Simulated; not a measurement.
```xyz
5
charge -1, multiplicity 1
B    -1.1717    0.5948    0.8569
C    -0.0689    0.0091    0.1677
C     0.9504   -0.5324   -0.4695
H     0.8545   -1.0551   -1.4326
H     1.9834   -0.5076   -0.0921
```

Describe the molecule in this file.

Formula C2H2B(-). This geometry has C2v symmetry. All atoms lie on one plane. Coordination: 1 C linear; 1 C trigonal planar.

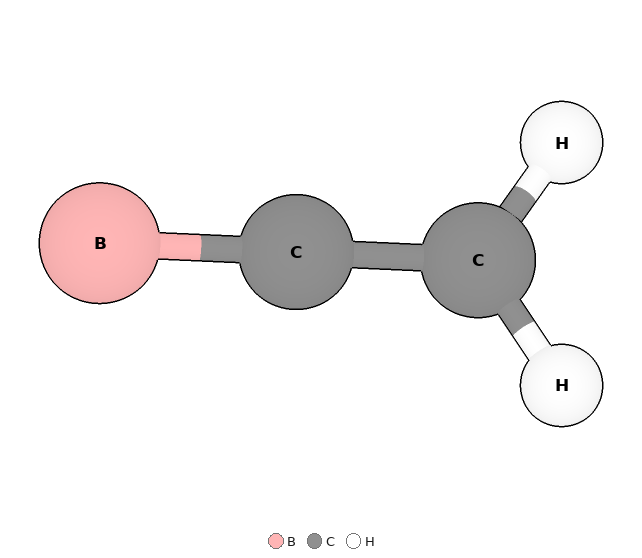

Source: calculation with the program.

The PBE0-D4/def2-TZVPPD run behind this (5 atoms in its input) needed 1.3 s of wall time on 2 threads of Arm Neoverse V2. The host was shared, so the time is rough. The program was a development build.
